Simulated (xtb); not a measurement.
**Property calculation, with input and output: C₂H₆FGa**

C₂H₆FGa, SMILES FC[CH2][GaH2], computed with GFN2-xTB, ALPB solvent ethanol (xtb 6.7.1).

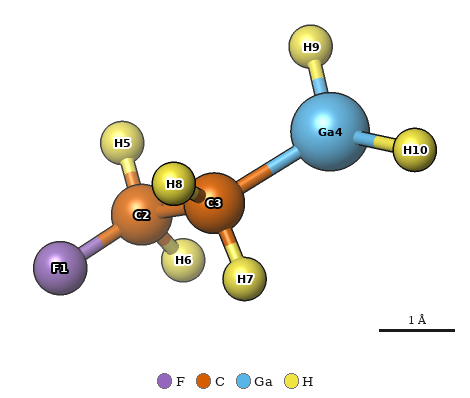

Figure 1. The structure (ball-and-stick view, seen at a tilt; atoms are numbered from 1 in the order of the input). Sticks mark near contacts.

Key numbers

| quantity | value |
| --- | --- |
| outcome | converged |
| electrons treated | 24 |
| total energy | −13.204196 hartree |
| dispersion energy | −0.004557 hartree |
| solvation energy | −0.009094 hartree |
| basis functions | 28 |
| HOMO | −11.08 eV |
| LUMO | −6.82 eV |
| dipole moment | 2.33 D |
| hardware | 1 thread of Intel Xeon (Granite Rapids), 176 GiB of memory available, shared host |
| peak memory | 0.08 GiB |

Input file
```python
from pathlib import Path
import subprocess as sp
from rdkit import Chem
from rdkit.Chem import AllChem

smiles = "FC[CH2][GaH2]"
m = Chem.AddHs(Chem.MolFromSmiles(smiles))
params = AllChem.ETKDGv3()
params.randomSeed = 853
AllChem.EmbedMolecule(m, params)
Path("conf.xyz").write_text(Chem.MolToXYZBlock(m))

cmd = ["xtb", "conf.xyz", "--alpb", "ethanol", "--gfn", "2", "-c", "0", "--fod"]
with open("xtb.out", "w") as log:
    sp.run(cmd, stdout=log, stderr=sp.DEVNULL)
print(open("xtb.out").read())
```

File conf.xyz
```
10

F     -2.350188   -0.527630    0.253759
C     -1.247180    0.276667    0.071249
C      0.022123   -0.553489    0.238156
Ga     1.625613    0.395913    0.020122
H     -1.256408    1.180943    0.707310
H     -1.223688    0.591631   -0.993385
H      0.039777   -1.217774   -0.651647
H     -0.065200   -1.218325    1.117951
H      1.596545    1.638395    0.660314
H      2.858606   -0.566331   -0.233056
```

Launch command:
```bash
python run_xtb.py
```

What the program printed
```
* xtb version 6.7.1
   ID    Z sym.   atoms
    1    9 F      1
    2    6 C      2, 3
    3   31 Ga     4
    4    1 H      5-10

           -------------------------------------------------
          |                Calculation Setup                |
           -------------------------------------------------

          program call               : xtb conf.xyz --alpb ethanol --gfn 2 -c 0 --fod
          coordinate file            : conf.xyz
          omp threads                :                     1

           -------------------------------------------------
          |                 G F N 2 - x T B                 |
           -------------------------------------------------

      * Hamiltonian:
        H0-scaling (s, p, d)           1.850000    2.230000    2.230000
        zeta-weighting                 0.500000
      * Dispersion:
        s8                             2.700000
        a1                             0.520000
        a2                             5.000000
        s9                             5.000000
      * Repulsion:
        kExp                           1.500000    1.000000
        rExp                           1.000000
      * Coulomb:
        alpha                          2.000000
        third order                    shell-resolved
        anisotropic                    true
        a3                             3.000000
        a5                             4.000000
        cn-shift                       1.200000
        cn-exp                         4.000000
        max-rad                        5.000000

      * Solvation model:               ALPB
        Solvent                        ethanol
        Parameter file                 internal GFN2-xTB/ALPB
        Dielectric constant                2.5300E+01
        Reference state                gsolv [1 M gas/solution]
        Free energy shift                  3.4113E-03 Eh       2.1406E+00 kcal/mol
        Temperature                        2.9815E+02 K
        Density                            7.8930E-01 kg/L
        Solvent mass                       4.6070E+01 g/mol
        Interaction kernel             P16
        Born radius scaling (c1)           1.6245E+00
        Born radii integrator          GBOBC
        Born offset                        0.0000E+00 a0       0.0000E+00 AA
        H-bond correction              true
        Ion screening                  false
        Surface tension                    1.0000E-05 Eh       1.5569E+01 dyn/cm
        Grid points                               230 per atom

          ...................................................
          :                      SETUP                      :
          :.................................................:
          :  # basis functions                  28          :
          :  # atomic orbitals                  27          :
          :  # shells                           15          :
          :  # electrons                        24          :
          :  max. iterations                   250          :
          :  Hamiltonian                  GFN2-xTB          :
          :  restarted?                      false          :
          :  GBSA solvation                   true          :
          :  PC potential                    false          :
          :  electronic temp.         5000.0000000     K    :
          :  accuracy                    1.0000000          :
          :  -> integral cutoff          0.2500000E+02      :
          :  -> integral neglect         0.1000000E-07      :
          :  -> SCF convergence          0.1000000E-05 Eh   :
          :  -> wf. convergence          0.1000000E-03 e    :
          :  Broyden damping             0.4000000          :
          :  net charge                          0          :
          :  unpaired electrons                  0          :
          ...................................................

 iter      E             dE          RMSdq      gap      omega  full diag
   1    -13.2514589 -0.132515E+02  0.140E+01    4.48       0.0  T
   2    -13.3120753 -0.606164E-01  0.793E+00    4.36       1.0  T
   3    -13.3128531 -0.777856E-03  0.234E+00    4.12       1.0  T
   4    -13.3158469 -0.299377E-02  0.495E-01    4.24       1.0  T
   5    -13.3161885 -0.341610E-03  0.128E-01    4.26       1.0  T
   6    -13.3161912 -0.274377E-05  0.728E-02    4.26       1.0  T
   7    -13.3161942 -0.291220E-05  0.235E-02    4.26       1.3  T
   8    -13.3161947 -0.509368E-06  0.155E-02    4.26       2.0  T
   9    -13.3161949 -0.240341E-06  0.319E-03    4.26       9.9  T
  10    -13.3161949 -0.132008E-07  0.676E-04    4.26      46.8  T
  11    -13.3161949 -0.796355E-09  0.150E-04    4.26     210.8  T

   *** convergence criteria satisfied after 11 iterations ***

         #    Occupation            Energy/Eh            Energy/eV
      -------------------------------------------------------------
         1        2.0000           -0.8143465             -22.1595
       ...           ...                  ...                  ...
         6        2.0000           -0.5469771             -14.8840
         7        2.0000           -0.5181861             -14.1006
         8        1.9999           -0.4866166             -13.2415
         9        1.9995           -0.4595522             -12.5051
        10        1.9990           -0.4472032             -12.1690
        11        1.9980           -0.4361417             -11.8680
        12        1.9875           -0.4071296             -11.0786 (HOMO)
        13        0.0160           -0.2505791              -6.8186 (LUMO)
        14        0.0001           -0.1596603              -4.3446
        15        0.0000           -0.1042334              -2.8363
        16        0.0000           -0.0768618              -2.0915
        17                         -0.0198323              -0.5397
       ...                                ...                  ...
        27                          1.3381584              36.4131
      -------------------------------------------------------------
                  HL-Gap            0.1565505 Eh            4.2600 eV
             Fermi-level           -0.3268784 Eh           -8.8948 eV

 SCC (total)                   0 d,  0 h,  0 min,  0.003 sec
 SCC setup                      ...        0 min,  0.000 sec (  5.693%)
 Dispersion                     ...        0 min,  0.000 sec (  0.912%)
 classical contributions        ...        0 min,  0.000 sec (  0.257%)
 integral evaluation            ...        0 min,  0.001 sec ( 15.869%)
 iterations                     ...        0 min,  0.002 sec ( 47.229%)
 molecular gradient             ...        0 min,  0.001 sec ( 28.538%)
 printout                       ...        0 min,  0.000 sec (  1.299%)

         :::::::::::::::::::::::::::::::::::::::::::::::::::::
         ::                     SUMMARY                     ::
         :::::::::::::::::::::::::::::::::::::::::::::::::::::
         :: total energy             -13.204195998869 Eh    ::
         :: total w/o Gsasa/hb       -13.197689987704 Eh    ::
         :: gradient norm              0.099582455135 Eh/a0 ::
         :: HOMO-LUMO gap              4.259954616249 eV    ::
         ::.................................................::
         :: SCC energy               -13.316193245600 Eh    ::
         :: -> isotropic ES            0.032767210647 Eh    ::
         :: -> anisotropic ES          0.001998945407 Eh    ::
         :: -> anisotropic XC         -0.000876879100 Eh    ::
         :: -> dispersion             -0.004556767908 Eh    ::
         :: -> Gsolv                  -0.009094022697 Eh    ::
         ::    -> Gelec               -0.002588011531 Eh    ::
         ::    -> Gsasa               -0.009250732803 Eh    ::
         ::    -> Ghb                 -0.000666541998 Eh    ::
         ::    -> Gshift               0.003411263635 Eh    ::
         :: repulsion energy           0.111997246730 Eh    ::
         :: add. restraining           0.000000000000 Eh    ::
         :: total charge               0.000000000033 e     ::
         :::::::::::::::::::::::::::::::::::::::::::::::::::::

           -------------------------------------------------
          |                Property Printout                |
           -------------------------------------------------

    * Orbital Energies and Occupations

         #    Occupation            Energy/Eh            Energy/eV
      -------------------------------------------------------------
         1        2.0000           -0.8143465             -22.1595
         2        2.0000           -0.6387003             -17.3799
         3        2.0000           -0.6007333             -16.3468
         4        2.0000           -0.5720035             -15.5650
         5        2.0000           -0.5509169             -14.9912
         6        2.0000           -0.5469771             -14.8840
         7        2.0000           -0.5181861             -14.1006
         8        1.9999           -0.4866166             -13.2415
         9        1.9995           -0.4595522             -12.5051
        10        1.9990           -0.4472032             -12.1690
        11        1.9980           -0.4361417             -11.8680
        12        1.9875           -0.4071296             -11.0786 (HOMO)
        13        0.0160           -0.2505791              -6.8186 (LUMO)
        14        0.0001           -0.1596603              -4.3446
        15        0.0000           -0.1042334              -2.8363
        16        0.0000           -0.0768618              -2.0915
        17                         -0.0198323              -0.5397
        18                         -0.0075877              -0.2065
        19                          0.0643074               1.7499
        20                          0.1236845               3.3656
        21                          0.1739865               4.7344
        22                          0.1858588               5.0575
        23                          0.2077938               5.6544
       ...                                ...                  ...
        27                          1.3381584              36.4131
      -------------------------------------------------------------
                  HL-Gap            0.1565505 Eh            4.2600 eV
             Fermi-level           -0.3268784 Eh           -8.8948 eV

     #   Z          covCN         q      C6AA      α(0)
     1   9 F        0.784    -0.269    11.971     4.087
     2   6 C        3.647     0.115    19.013     6.266
     3   6 C        3.692    -0.165    23.918     6.998
     4  31 Ga       2.743     0.161   214.645    32.855
     5   1 H        0.922     0.074     2.039     2.233
     6   1 H        0.922     0.059     2.216     2.328
     7   1 H        0.928     0.075     2.029     2.228
     8   1 H        0.922     0.081     1.972     2.196
     9   1 H        0.923    -0.047     4.017     3.134
    10   1 H        0.895    -0.083     5.019     3.506

 Mol. C6AA /au·bohr⁶  :       1342.459447
 Mol. C8AA /au·bohr⁸  :      62243.223748
 Mol. α(0) /au        :         65.830597

NFOD :     0.0322

 Loewdin FODpop      n(s)   n(p)   n(d)
     1F     0.0011   0.000  0.001  0.000
     2C     0.0005   0.000  0.000  0.000
     3C     0.0076   0.001  0.007  0.000
     4Ga    0.0168   0.001  0.011  0.004
     5H     0.0002   0.000  0.000  0.000
     6H     0.0002   0.000  0.000  0.000
     7H     0.0005   0.000  0.000  0.000
     8H     0.0004   0.000  0.000  0.000
     9H     0.0023   0.002  0.000  0.000
    10H     0.0026   0.003  0.000  0.000

Wiberg/Mayer (AO) data.
largest (>0.10) Wiberg bond orders for each atom

 ---------------------------------------------------------------------------
     #   Z sym  total        # sym  WBO       # sym  WBO       # sym  WBO
 ---------------------------------------------------------------------------
     1   9 F    0.999 --     2 C    0.920
     2   6 C    3.890 --     3 C    0.994     6 H    0.954     5 H    0.948
                             1 F    0.920
     3   6 C    3.922 --     2 C    0.994     8 H    0.918     4 Ga   0.912
                             7 H    0.905
     4  31 Ga   2.785 --     3 C    0.912     9 H    0.805    10 H    0.803
     5   1 H    0.994 --     2 C    0.948
     6   1 H    0.996 --     2 C    0.954
     7   1 H    0.993 --     3 C    0.905
     8   1 H    0.993 --     3 C    0.918
     9   1 H    0.992 --     4 Ga   0.805
    10   1 H    0.987 --     4 Ga   0.803
 ---------------------------------------------------------------------------

Topologies differ in total number of bonds
Writing topology from bond orders to xtbtopo.mol

molecular dipole:
                 x           y           z       tot (Debye)
 q only:        0.505       0.438      -0.136
   full:        0.475       0.641      -0.450       2.330
molecular quadrupole (traceless):
                xx          xy          yy          xz          yz          zz
 q only:       -5.781      -2.169       2.715       0.845      -0.124       3.066
  q+dip:       -7.717      -2.695       3.472      -0.533      -0.031       4.244
   full:       -8.810      -1.996       2.255       0.386      -1.681       6.555

 cube_pthr     :   0.050
 cube_step     :   0.400
 cube_boundoffset     :   3.000
 non-zero P (%):   0.000   nmat:       0
 Grid Boundaries (x y z) :
   8.4019824381967396        6.0961178339475062        5.1126212107455462
  -7.4412116613694641       -5.3023005807781978       -4.8772255863060758
 Total # of points       29000
 writing fod.cub
 N    (numint) :  0.000
cpu  time for cube

           -------------------------------------------------
          | TOTAL ENERGY              -13.204195998869 Eh   |
          | GRADIENT NORM               0.099582455135 Eh/α |
          | HOMO-LUMO GAP               4.259954616249 eV   |
           -------------------------------------------------

------------------------------------------------------------------------
------------------------------------------------------------------------
 total:
 *  cpu-time:     0 d,  0 h,  0 min,  0.020 sec
 * ratio c/w:     1.000 speedup
 SCF:
 *  cpu-time:     0 d,  0 h,  0 min,  0.003 sec
 * ratio c/w:     1.000 speedup
```

File fod
```
0.00108706
    0.00054989
    0.00761924
    0.01676596
    0.00020845
    0.00016985
    0.00045734
    0.00044117
    0.00226309
    0.00259595
```

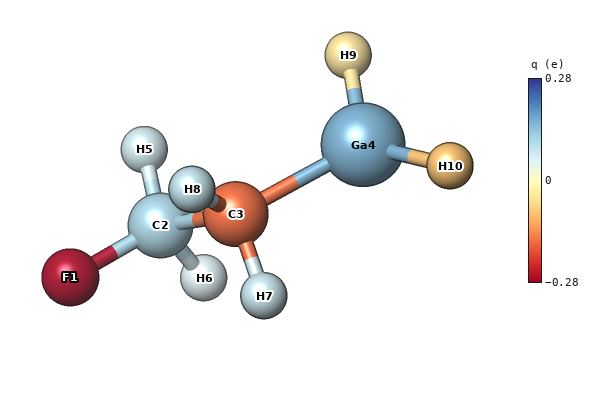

Figure 2. Mulliken charges, as the colour of each atom (ball-and-stick view, seen at a tilt; atoms are numbered from 1 in the order of the input). By element: F −0.27, C −0.17 to +0.11, Ga +0.16 and H −0.08 to +0.08 e.
